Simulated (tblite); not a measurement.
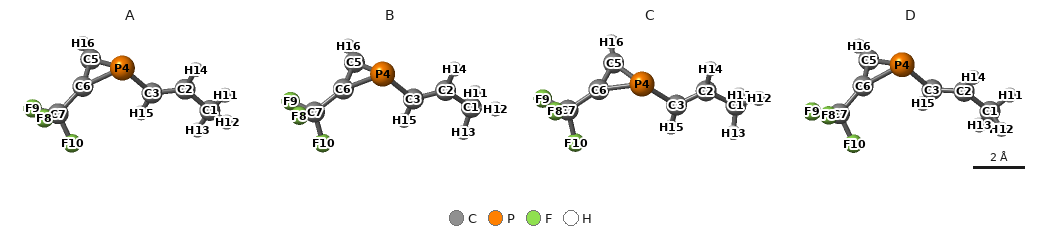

4 geometries from one relaxation of C6H6F3P, in shuffled order. The picture is a ball-and-stick view, seen face on.

Level of theory: tblite, GFN2-xTB geometry optimisation, gas phase. 

**Put them in the order of the run, from the start to the converged end.**

C, B, A, D. They are steps 0, 32, 82, 127, at +56.1 kJ/mol, +6.86 kJ/mol, +2.38 kJ/mol relative to the last. The atom that moves furthest after the best rigid fit is H12 (1.43 Å). Largest moves by element: H 1.43 Å, P 0.78 Å, F 0.76 Å, C 0.66 Å. Some distances before and after: C3–P4 1.870 → 1.820 Å, C7–F8 1.388 → 1.342 Å, C7–F10 1.389 → 1.346 Å, P4–C5 1.822 → 1.851 Å. Among the angles between lasting bonds that change: C3–P4–C6 117.9° → 99.3°, C3–P4–C5 110.2° → 99.9°, C2–C3–P4 115.6° → 121.7°. Groups turn about C3–P4 by about 50°, C1–C2 by about 30°. Over 127 geometry steps the energy falls by 56.1 kJ/mol. Cost: 0.95 s on 1 thread of Arm Neoverse V1 (shared host).
